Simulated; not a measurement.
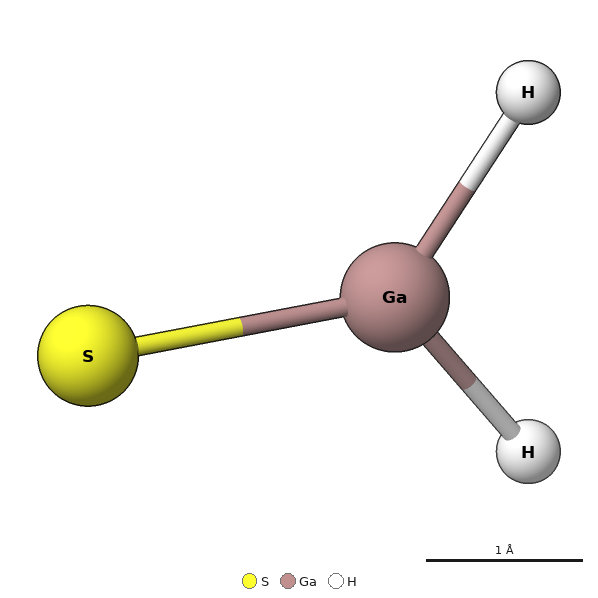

Every bond is drawn as one stick, whatever its order.

The species has charge −1 and is a spin singlet. The geometry was computed by an optimisation with PBE0-D4/def2-TZVPD. No frequency run is at hand to confirm it as a minimum.

Give the formula.

Answer. GaH2S(-), 4 atoms: 1 gallium, 2 hydrogen and 1 sulfur.

Which point group does it belong to?

Answer. C2v.

Run time: the PBE0-D4/def2-TZVPD relaxation behind this (4 atoms in its input) took 9.5 s of wall time on 2 threads of Intel Xeon Platinum 8259CL. The host was shared, so the time is rough. The program was a development build.
